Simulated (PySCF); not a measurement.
C3H9F6N3Sn3

```xyz
24

Sn    0.2279   -0.6944   -1.9144
F     0.2054   -0.0452   -3.7219
F     0.5149   -2.5849   -2.2296
N    -1.6295   -0.7331   -1.0379
C    -2.5411   -1.8591   -1.1602
Sn   -1.7865    0.8978    0.0834
F    -3.5174    1.7266    0.2219
F    -0.2839    1.5509   -1.2021
N    -0.4358    1.3918    1.4523
C    -0.6007    1.6012    2.8817
Sn    1.3935    1.3902    0.5237
F     2.5619    1.0931    2.0430
F     1.9504    3.1496   -0.0089
N     1.7584   -0.1475   -0.7218
C     2.8276   -1.1013   -0.4288
H    -2.8263   -2.2831   -0.1829
H    -3.4608   -1.5984   -1.7095
H    -2.0343   -2.6644   -1.7138
H     0.3957    1.6446    3.3474
H    -1.1428    0.7754    3.3713
H    -1.1225    2.5452    3.1098
H     3.3985   -1.3418   -1.3398
H     2.4598   -2.0485   -0.0005
H     3.5298   -0.6653    0.2973
```

Geometry: PBE0-D3(BJ)/def2-SVP; core potentials replace the inner electrons of Sn.

All numbers below come from PBE0/pcSseg-1 Sn:def2-TZVP, SCF density, gas phase, scalar-relativistic core potentials on the heavy atoms (PySCF).

What will maps of the electron density and electron localisation function show?

Sn–F (1.94 Å): ρ at the midpoint is about 0.78 e/Å³; the ELF peaks at about 0.80 in the valence shell of F, 0.5 Å from its nucleus, and drops to about 0.15 between the two atoms.
Sn–N (2.05 Å): ρ is about 0.75 e/Å³ halfway; the ELF peaks at about 0.85 in the valence shell of N, 0.6 Å from its nucleus, and drops to about 0.15 between the two atoms.

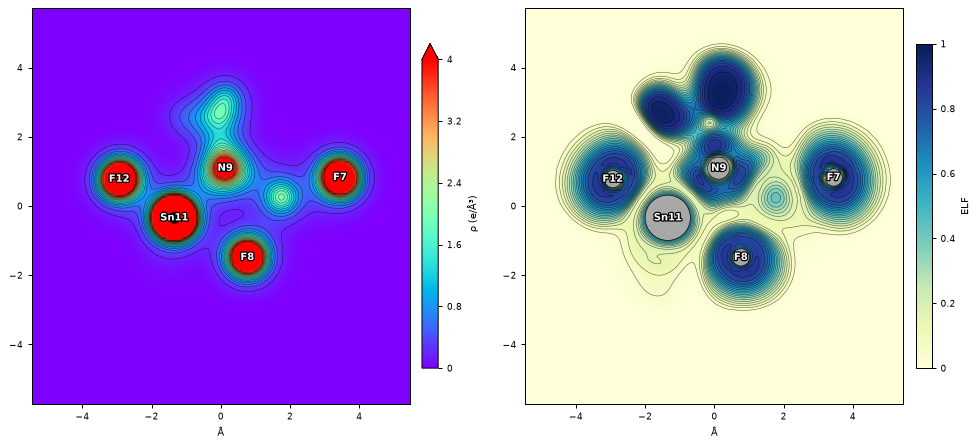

Computed electron density and electron localisation function on the plane of atoms N9, Sn11 and F12, in this order. Grey discs cover the atomic cores in the ELF map. 

Cost: the PBE0/pcSseg-1 Sn:def2-TZVP NMR shielding run behind this (24 atoms in its input) needed 2.5 min of wall time on 2 threads of Intel Xeon 6975P-C, with a peak memory of 3.3 GiB. The host was shared, so the time is rough.
